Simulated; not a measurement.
# Current across vacuum gaps: Al(110) / 3.5 Å vacuum / Al(110) and others, part 2 of 2

Aim: how fast does the conductance fall with the vacuum gap, starting from Al(110) / 3.5 Å vacuum / Al(110)?

unnamed code; plane-wave DFT, r2SCAN, PAW files; density and current solved under bias between two reservoirs (Landauer), atoms on ideal sites.

So far, voltage drop at 0.25 V (V): step 2 (the sweep at 3.5 Å) 0.165.

### Step 3. The sweep at 4.5 Å, gap 4.5 A, plane to plane

The gap changes to 4.5 Å.

The cell differs from the one that the last finished run ended in (c 63.298 → 64.298 Å).

Contents of input.yaml:

```yaml
crystal:
  lattice:
    - [2.862347037, 0.0, 0.0]
    - [0.0, 4.04797, 0.0]
    - [0.0, 0.0, 64.2975525926]
  atoms:
    - { symbol: Al, position: [0.0, 0.0, 0.1088688405] }
    - { symbol: Al, position: [0.5, 0.5, 0.1311274408] }
    - { symbol: Al, position: [0.0, 0.0, 0.153386041] }
    - { symbol: Al, position: [0.5, 0.5, 0.1756446412] }
    - { symbol: Al, position: [0.0, 0.0, 0.1979032414] }
    - { symbol: Al, position: [0.5, 0.5, 0.2201618417] }
    - { symbol: Al, position: [0.0, 0.0, 0.2424204419] }
    - { symbol: Al, position: [0.5, 0.5, 0.2646790421] }
    - { symbol: Al, position: [0.0, 0.0, 0.2869376423] }
    - { symbol: Al, position: [0.5, 0.5, 0.3091962425] }
    - { symbol: Al, position: [0.0, 0.0, 0.3314548428] }
    - { symbol: Al, position: [0.5, 0.5, 0.353713443] }
    - { symbol: Al, position: [0.0, 0.0, 0.3759720432] }
    - { symbol: Al, position: [0.5, 0.5, 0.3982306434] }
    - { symbol: Al, position: [0.0, 0.0, 0.4204892437] }
    - { symbol: Al, position: [0.5, 0.5, 0.4427478439] }
    - { symbol: Al, position: [0.0, 0.0, 0.4650064441] }
    - { symbol: Al, position: [0.0, 0.0, 0.5349935559] }
    - { symbol: Al, position: [0.5, 0.5, 0.5572521561] }
    - { symbol: Al, position: [0.0, 0.0, 0.5795107563] }
    - { symbol: Al, position: [0.5, 0.5, 0.6017693566] }
    - { symbol: Al, position: [0.0, 0.0, 0.6240279568] }
    - { symbol: Al, position: [0.5, 0.5, 0.646286557] }
    - { symbol: Al, position: [0.0, 0.0, 0.6685451572] }
    - { symbol: Al, position: [0.5, 0.5, 0.6908037575] }
    - { symbol: Al, position: [0.0, 0.0, 0.7130623577] }
    - { symbol: Al, position: [0.5, 0.5, 0.7353209579] }
    - { symbol: Al, position: [0.0, 0.0, 0.7575795581] }
    - { symbol: Al, position: [0.5, 0.5, 0.7798381583] }
    - { symbol: Al, position: [0.0, 0.0, 0.8020967586] }
    - { symbol: Al, position: [0.5, 0.5, 0.8243553588] }
    - { symbol: Al, position: [0.0, 0.0, 0.846613959] }
    - { symbol: Al, position: [0.5, 0.5, 0.8688725592] }
    - { symbol: Al, position: [0.0, 0.0, 0.8911311595] }
kpoints:
  mp_grid: { grid: [7, 5, 1] }
hamiltonian:
  xc: r2scan
scf:
  occupations: { method: fermi_dirac, width: 0.1 }
  max_iter: 80
output:
  current_voltage:
    leads: [[7, 9], [24, 26]]
    bias: [0.25, 0.5, 1.0]
    kmesh: [14, 10]
    de: 0.036
    electrode_ends: [16, 17]
  write_potential: true
  write_density: true
  volumetric_format: npy
```

Run with:

```console
dft run input.yaml --threads 8 --pin off --max-ram 14336MiB --backend cpu --events-out ev --progress --plain --runs-dir out
```

Numbers of over 12 decimals in the logs are rounded to 6 here.

The log of the run:

```text
[...]
Crystal: 34 atoms, lattice volume = 744.996 Å³
Basis set: ecut = 500 eV, 18919 PW (Γ), exchange–correlation on 96×120×1920 points (64 copies of the dense FFT grid, shifted against one another)
Bands: 85, of which v1, the nominal top of the filled ones, is band 51 counted from 1 (50 counted from 0)
Symmetry: 8 space group operations
[...]
k-points: 12 of 35
[...]
k-point 2: bands = [... 47 lower, 4.4256, 4.6590, 4.7933, 5.5659, 5.7481, 5.9309, 6.1060, 6.8278, ... 30 higher]
  k-point 11: bands = [... 47 lower, 2.9797, 3.2161, 3.2173, 3.5331, 3.5576, 3.6099, 3.6158, 3.6567, ... 30 higher]
--- Current–voltage curve ---
[...]
electrodes : end at 29.90 and 34.40 Å
  density    : 144 bands, filled at a thermal energy of 1.000e-1 eV; current at 300 K
[...]
At 0 V the conductance is 2.1038e-5 S, 1.8157e14 S/m².
[key lines of the parts left out:]
SCF converged after 7 iterations
Free energy (F): -18371.045000 eV
Fermi energy:    5.054168 eV
```

It took 5.2 min on 8 threads of Intel Xeon 6975P-C (Granite Rapids), shared host; peak memory 8.8 GiB.

Numbers from this step:

```yaml
free_energy: -18371.0450 eV
energy_at_zero_smearing: -18370.8514 eV
fermi_energy: 5.054 eV
conductance_at_0_v: 1.82e14 S/m²
conductance_at_0_v_per_cell: 0.2715 G₀
current_at_0p25_v: 4.50e-6 A
voltage_drop_at_0p25_v: 0.2169 V
current_at_0p5_v: 7.72e-6 A
voltage_drop_at_0p5_v: 0.4483 V
current_at_1_v: 1.41e-5 A
voltage_drop_at_1_v: 0.9206 V
i_v_at_the_lowest_positive_bias_per_cell: 0.2324 G₀
```

Cell area 11.587 Å². The current through one cell, I by bias:

| bias (V) | current through one cell, I (μA) |
| --- | --- |
| 0.000 | 0 |
| 0.250 | 4.50 |
| 0.500 | 7.72 |
| 1.000 | 14.1 |

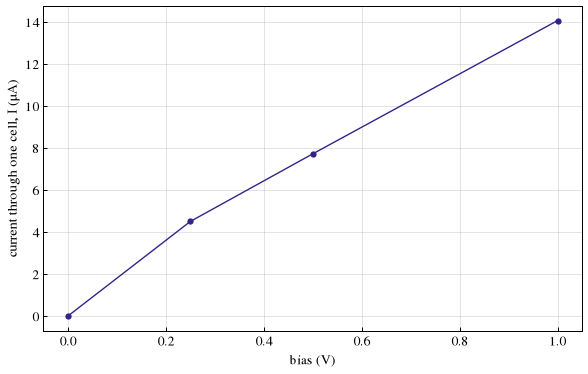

Current through one cell, I, plotted against bias.

I/V at 0.25 V is 0.2324 G0 per cell, against 0.6769 at 3.5 Å.

### Step 4. The sweep at 5.5 Å, gap 5.5 A, plane to plane

The gap changes to 5.5 Å.

The cell differs from the one that the last finished run ended in (c 64.298 → 65.298 Å).

Contents of input.yaml:

```yaml
crystal:
  lattice:
    - [2.862347037, 0.0, 0.0]
    - [0.0, 4.04797, 0.0]
    - [0.0, 0.0, 65.2975525926]
  atoms:
    - { symbol: Al, position: [0.0, 0.0, 0.1072015676] }
    - { symbol: Al, position: [0.5, 0.5, 0.1291192883] }
    - { symbol: Al, position: [0.0, 0.0, 0.151037009] }
    - { symbol: Al, position: [0.5, 0.5, 0.1729547297] }
    - { symbol: Al, position: [0.0, 0.0, 0.1948724503] }
    - { symbol: Al, position: [0.5, 0.5, 0.216790171] }
    - { symbol: Al, position: [0.0, 0.0, 0.2387078917] }
    - { symbol: Al, position: [0.5, 0.5, 0.2606256124] }
    - { symbol: Al, position: [0.0, 0.0, 0.282543333] }
    - { symbol: Al, position: [0.5, 0.5, 0.3044610537] }
    - { symbol: Al, position: [0.0, 0.0, 0.3263787744] }
    - { symbol: Al, position: [0.5, 0.5, 0.3482964951] }
    - { symbol: Al, position: [0.0, 0.0, 0.3702142157] }
    - { symbol: Al, position: [0.5, 0.5, 0.3921319364] }
    - { symbol: Al, position: [0.0, 0.0, 0.4140496571] }
    - { symbol: Al, position: [0.5, 0.5, 0.4359673778] }
    - { symbol: Al, position: [0.0, 0.0, 0.4578850984] }
    - { symbol: Al, position: [0.0, 0.0, 0.5421149016] }
    - { symbol: Al, position: [0.5, 0.5, 0.5640326222] }
    - { symbol: Al, position: [0.0, 0.0, 0.5859503429] }
    - { symbol: Al, position: [0.5, 0.5, 0.6078680636] }
    - { symbol: Al, position: [0.0, 0.0, 0.6297857843] }
    - { symbol: Al, position: [0.5, 0.5, 0.6517035049] }
    - { symbol: Al, position: [0.0, 0.0, 0.6736212256] }
    - { symbol: Al, position: [0.5, 0.5, 0.6955389463] }
    - { symbol: Al, position: [0.0, 0.0, 0.717456667] }
    - { symbol: Al, position: [0.5, 0.5, 0.7393743876] }
    - { symbol: Al, position: [0.0, 0.0, 0.7612921083] }
    - { symbol: Al, position: [0.5, 0.5, 0.783209829] }
    - { symbol: Al, position: [0.0, 0.0, 0.8051275497] }
    - { symbol: Al, position: [0.5, 0.5, 0.8270452703] }
    - { symbol: Al, position: [0.0, 0.0, 0.848962991] }
    - { symbol: Al, position: [0.5, 0.5, 0.8708807117] }
    - { symbol: Al, position: [0.0, 0.0, 0.8927984324] }
kpoints:
  mp_grid: { grid: [7, 5, 1] }
hamiltonian:
  xc: r2scan
scf:
  occupations: { method: fermi_dirac, width: 0.1 }
  max_iter: 80
output:
  current_voltage:
    leads: [[7, 9], [24, 26]]
    bias: [0.25, 0.5, 1.0]
    kmesh: [14, 10]
    de: 0.036
    electrode_ends: [16, 17]
  write_potential: true
  write_density: true
  volumetric_format: npy
```

The log of the run:

```text
[...]
Crystal: 34 atoms, lattice volume = 756.583 Å³
Basis set: ecut = 500 eV, 19235 PW (Γ), exchange–correlation on 96×120×1920 points (64 copies of the dense FFT grid, shifted against one another)
Bands: 85, of which v1, the nominal top of the filled ones, is band 51 counted from 1 (50 counted from 0)
Symmetry: 8 space group operations
[...]
k-points: 12 of 35
[...]
k-point 2: bands = [... 47 lower, 4.2547, 4.5631, 4.6090, 5.4800, 5.5607, 5.8414, 5.9084, 6.7409, ... 30 higher]
  k-point 11: bands = [... 47 lower, 2.8432, 3.0809, 3.0811, 3.4071, 3.4126, 3.4764, 3.4777, 3.5255, ... 30 higher]
--- Current–voltage curve ---
[...]
electrodes : end at 29.90 and 35.40 Å
  density    : 141 bands, filled at a thermal energy of 1.000e-1 eV; current at 300 K
[...]
At 0 V the conductance is 5.5541e-6 S, 4.7935e13 S/m².
[key lines of the parts left out:]
SCF converged after 7 iterations
Free energy (F): -18370.968822 eV
Fermi energy:    4.920551 eV
```

Elapsed: 5.5 min, on 8 threads; peak memory 8.8 GiB; 35 min of CPU time.

This step gave:

```yaml
free_energy: -18370.9688 eV
energy_at_zero_smearing: -18370.7762 eV
fermi_energy: 4.921 eV
conductance_at_0_v: 4.79e13 S/m²
conductance_at_0_v_per_cell: 0.07168 G₀
current_at_0p25_v: 8.24e-7 A
voltage_drop_at_0p25_v: 0.2422 V
current_at_0p5_v: 1.40e-6 A
voltage_drop_at_0p5_v: 0.4880 V
current_at_1_v: 2.77e-6 A
voltage_drop_at_1_v: 0.9819 V
i_v_at_the_lowest_positive_bias_per_cell: 0.04256 G₀
```

Cell area 11.587 Å². Current through one cell, I against bias:

| bias (V) | current through one cell, I (μA) |
| --- | --- |
| 0.000 | 0 |
| 0.250 | 0.824 |
| 0.500 | 1.40 |
| 1.000 | 2.77 |

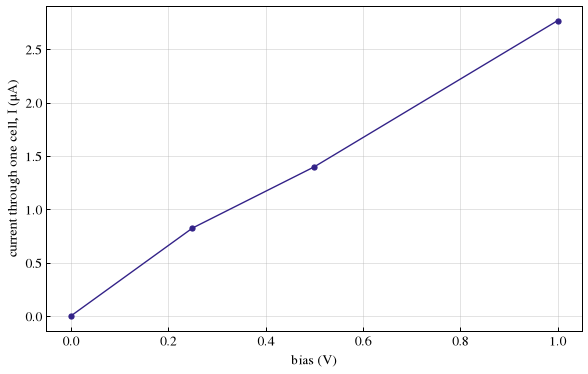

Current through one cell, I against bias.

I/V at 0.25 V is 0.04256 G0 per cell, against 0.2324 at 4.5 Å. The conductance at 0 V is 1.7 times that: the 0 V transmission averaged over ±0.125 eV is 0.063; the step from there to 0.043 is the change of the transmission under bias.

### Step 5. Gap of 6.5 Å, plane to plane

The gap changes to 6.5 Å.

The cell differs from the one that the last finished run ended in (c 65.298 → 66.298 Å).

Contents of input.yaml:

```yaml
crystal:
  lattice:
    - [2.862347037, 0.0, 0.0]
    - [0.0, 4.04797, 0.0]
    - [0.0, 0.0, 66.2975525926]
  atoms:
    - { symbol: Al, position: [0.0, 0.0, 0.1055845914] }
    - { symbol: Al, position: [0.5, 0.5, 0.1271717158] }
    - { symbol: Al, position: [0.0, 0.0, 0.1487588403] }
    - { symbol: Al, position: [0.5, 0.5, 0.1703459647] }
    - { symbol: Al, position: [0.0, 0.0, 0.1919330892] }
    - { symbol: Al, position: [0.5, 0.5, 0.2135202136] }
    - { symbol: Al, position: [0.0, 0.0, 0.2351073381] }
    - { symbol: Al, position: [0.5, 0.5, 0.2566944625] }
    - { symbol: Al, position: [0.0, 0.0, 0.278281587] }
    - { symbol: Al, position: [0.5, 0.5, 0.2998687114] }
    - { symbol: Al, position: [0.0, 0.0, 0.3214558359] }
    - { symbol: Al, position: [0.5, 0.5, 0.3430429603] }
    - { symbol: Al, position: [0.0, 0.0, 0.3646300848] }
    - { symbol: Al, position: [0.5, 0.5, 0.3862172092] }
    - { symbol: Al, position: [0.0, 0.0, 0.4078043337] }
    - { symbol: Al, position: [0.5, 0.5, 0.4293914581] }
    - { symbol: Al, position: [0.0, 0.0, 0.4509785826] }
    - { symbol: Al, position: [0.0, 0.0, 0.5490214174] }
    - { symbol: Al, position: [0.5, 0.5, 0.5706085419] }
    - { symbol: Al, position: [0.0, 0.0, 0.5921956663] }
    - { symbol: Al, position: [0.5, 0.5, 0.6137827908] }
    - { symbol: Al, position: [0.0, 0.0, 0.6353699152] }
    - { symbol: Al, position: [0.5, 0.5, 0.6569570397] }
    - { symbol: Al, position: [0.0, 0.0, 0.6785441641] }
    - { symbol: Al, position: [0.5, 0.5, 0.7001312886] }
    - { symbol: Al, position: [0.0, 0.0, 0.721718413] }
    - { symbol: Al, position: [0.5, 0.5, 0.7433055375] }
    - { symbol: Al, position: [0.0, 0.0, 0.7648926619] }
    - { symbol: Al, position: [0.5, 0.5, 0.7864797864] }
    - { symbol: Al, position: [0.0, 0.0, 0.8080669108] }
    - { symbol: Al, position: [0.5, 0.5, 0.8296540353] }
    - { symbol: Al, position: [0.0, 0.0, 0.8512411597] }
    - { symbol: Al, position: [0.5, 0.5, 0.8728282842] }
    - { symbol: Al, position: [0.0, 0.0, 0.8944154086] }
kpoints:
  mp_grid: { grid: [7, 5, 1] }
hamiltonian:
  xc: r2scan
scf:
  occupations: { method: fermi_dirac, width: 0.1 }
  max_iter: 80
output:
  current_voltage:
    leads: [[7, 9], [24, 26]]
    bias: [0.25, 0.5, 1.0]
    kmesh: [14, 10]
    de: 0.036
    electrode_ends: [16, 17]
  write_potential: true
  write_density: true
  volumetric_format: npy
```

The log of the run:

```text
[...]
Crystal: 34 atoms, lattice volume = 768.170 Å³
Basis set: ecut = 500 eV, 19501 PW (Γ), exchange–correlation on 96×120×1944 points (64 copies of the dense FFT grid, shifted against one another)
Bands: 85, of which v1, the nominal top of the filled ones, is band 51 counted from 1 (50 counted from 0)
Symmetry: 8 space group operations
[...]
k-points: 12 of 35
[...]
--- Current–voltage curve ---
[...]
electrodes : end at 29.90 and 36.40 Å
  density    : 144 bands, filled at a thermal energy of 1.000e-1 eV; current at 300 K
[...]
+0.25     1.1458e-7           1.0165e-7            1.1470e-7      1.2093e-10     +0.248           4.54e-3           37.5   7
      +0.5     1.9947e-7           1.8740e-7            1.9905e-7      6.0706e-10     +0.496           9.10e-3           38.1   7
[...]
At 0 V the conductance is 1.3427e-6 S, 1.1588e13 S/m².
[key lines of the parts left out:]
SCF converged after 7 iterations
Free energy (F): -18370.950096 eV
Fermi energy:    4.787479 eV
```

Elapsed: 6 min, on 8 threads; peak memory 8.9 GiB; 39 min of CPU time.

Numbers from this step:

```
free energy                               : -18370.9501 eV
energy at zero smearing                   : -18370.7577 eV
Fermi energy                              : 4.787 eV
conductance at 0 V                        : 1.16e13 S/m²
conductance at 0 V per cell               : 0.01733 G₀
current at 0.25 V                         : 1.15e-7 A
voltage drop at 0.25 V                    : 0.2476 V
current at 0.5 V                          : 1.99e-7 A
voltage drop at 0.5 V                     : 0.4957 V
current at 1 V                            : 4.29e-7 A
voltage drop at 1 V                       : 0.9927 V
I/V at the lowest positive bias, per cell : 0.005915 G₀
```

Cell area 11.587 Å². Current through one cell, I against bias:

| bias (V) | current through one cell, I (nA) |
| --- | --- |
| 0.000 | 0 |
| 0.250 | 115 |
| 0.500 | 199 |
| 1.000 | 429 |

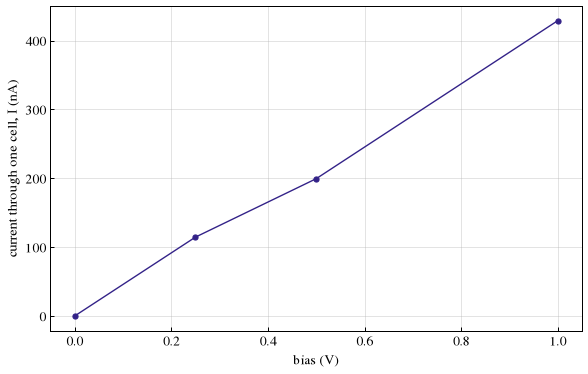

Current through one cell, I against bias.

I/V at 0.25 V is 0.005915 G0 per cell, against 0.04256 at 5.5 Å. The conductance at 0 V is 2.9 times that: the 0 V transmission averaged over ±0.125 eV is 0.016; the step from there to 0.0059 is the change of the transmission under bias.

By hand for the two widest gaps: β = ln(0.0426/0.00592) / (6.5 − 5.5) Å = 1.97 Å⁻¹, and ħ²β²/8m = 0.9525 eV Å² × β² = 3.71 eV.

### Step 6. Cost and result by level

Times are for 8 threads of Intel Xeon 6975P-C (Granite Rapids), shared host. The series side by side:

| no. | gap (A, plane to plane) | I/V at the lowest positive bias, per cell (G₀) | current at 0.25 V (A) | current at 0.5 V (A) | time | memory (GiB) |
| --- | --- | --- | --- | --- | --- | --- |
| 1 | 3.5 | 0.6769 | 1.31e-5 | 2.43e-5 | 5.8 min | 8.9 |
| 2 | 4.5 | 0.2324 | 4.50e-6 | 7.72e-6 | 5.2 min | 8.8 |
| 3 | 5.5 | 0.04256 | 8.24e-7 | 1.40e-6 | 5.5 min | 8.8 |
| 4 | 6.5 | 0.005915 | 1.15e-7 | 1.99e-7 | 6 min | 8.9 |

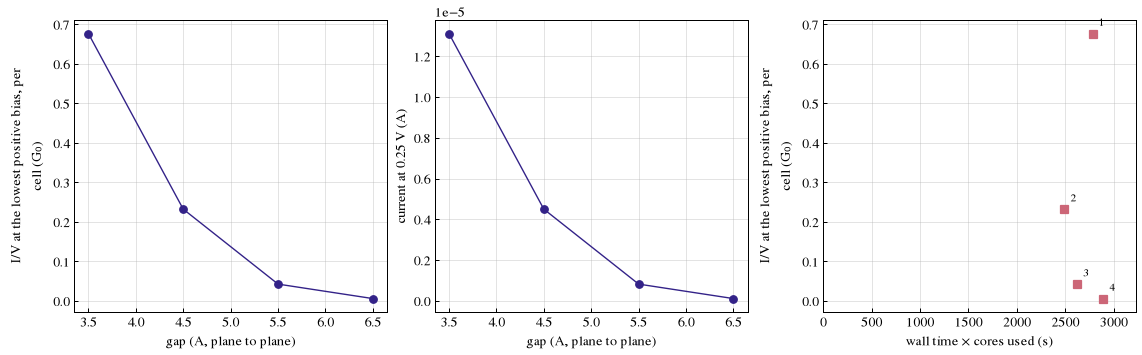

The series as plots; the last panel sets the first result against cost, with the runs numbered as in the table.

The runs together. Table of transmission per spin at 0 V, zone mean by energy, zero at the Fermi level:

| energy (eV) | 3.5 | 4.5 | 5.5 | 6.5 |
| --- | --- | --- | --- | --- |
| -0.288 | 0.625 | 0.192 | 0.0361 | 0.00434 |
| -0.252 | 0.687 | 0.199 | 0.0600 | 0.00843 |
| -0.216 | 0.657 | 0.227 | 0.0338 | 0.00446 |
| -0.180 | 0.677 | 0.221 | 0.0389 | 0.00524 |
| -0.144 | 0.708 | 0.247 | 0.0426 | 0.00583 |
| -0.108 | 0.717 | 0.269 | 0.0454 | 0.00619 |
| -0.072 | 0.732 | 0.262 | 0.0551 | 0.00719 |
| -0.036 | 0.726 | 0.248 | 0.0713 | 0.0102 |
| 0.000 | 0.732 | 0.268 | 0.0774 | 0.0104 |
| 0.036 | 0.712 | 0.278 | 0.0595 | 0.0320 |
| 0.072 | 0.705 | 0.274 | 0.0839 | 0.0379 |
| 0.108 | 0.693 | 0.270 | 0.0509 | 0.00705 |
| 0.144 | 0.752 | 0.298 | 0.0516 | 0.00781 |
| 0.180 | 0.752 | 0.300 | 0.0507 | 0.00656 |
| 0.216 | 0.747 | 0.271 | 0.0775 | 0.00808 |
| 0.252 | 0.731 | 0.255 | 0.0634 | 0.00803 |
| 0.288 | 0.772 | 0.246 | 0.0701 | 0.0171 |

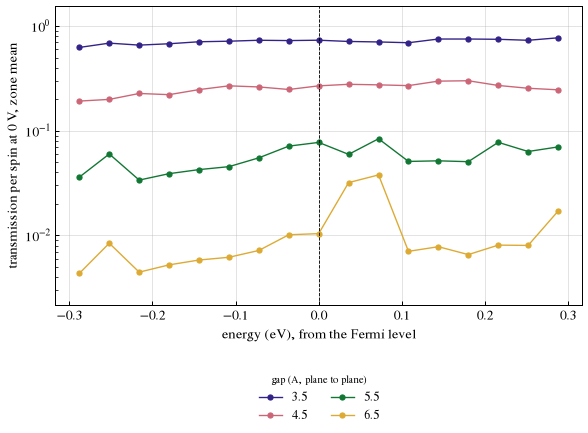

Transmission per spin at 0 V, zone mean, plotted against energy.

### Step 7. Summary of results

```
I/V at 0.25 V, gap 3.5 Å                      : 0.6769 G0 per cell
I/V at 0.25 V, gap 4.5 Å                      : 0.2324 G0 per cell
I/V at 0.25 V, gap 5.5 Å                      : 0.04256 G0 per cell
I/V at 0.25 V, gap 6.5 Å                      : 0.005915 G0 per cell
decay constant β over all gaps                : 1.59 Å⁻¹
decay constant β between the two widest gaps  : 1.97 Å⁻¹
apparent barrier ħ²β²/8m from the widest gaps : 3.71 eV
```

**Reading.** Between the two widest gaps the current (at 0.25 V) falls by a factor of 7.2 per ångström (β = 2.0 Å⁻¹), an apparent barrier of 3.7 eV. The gaps are counted from plane to plane of nuclei. Over all gaps β is 1.6 Å⁻¹, lower, since the current saturates towards contact (0.68 G0 per cell at 3.5 Å). An apparent barrier under the work function is expected while the two surface potentials overlap. The conductance at 0 V is 1.7 times I/V at 5.5 Å and 2.9 times I/V at 6.5 Å. At 6.5 Å the 0 V transmission averaged over ±0.125 eV is 0.016; the step from there to 0.0059 is the change of the transmission under bias. The decay is taken from the current. At 1 V the share of the bias that falls between the cuts in the two leads rises from 73 % at 3.5 Å to 99.3 % at 6.5 Å. On every other k-point the current at 6.5 Å differs by up to 22 % (at 1 V), so the mesh isn't converged.

[Logs are printed without paths, hosts, clocks, repeated set-up lines and the standing remarks that a program may print on its own settings, such as how far it seeks lower states.]

[Hosts, paths, dates, database ids (printed as entryN), source tags and the programs' standing remarks are cut or masked in the printed files.]
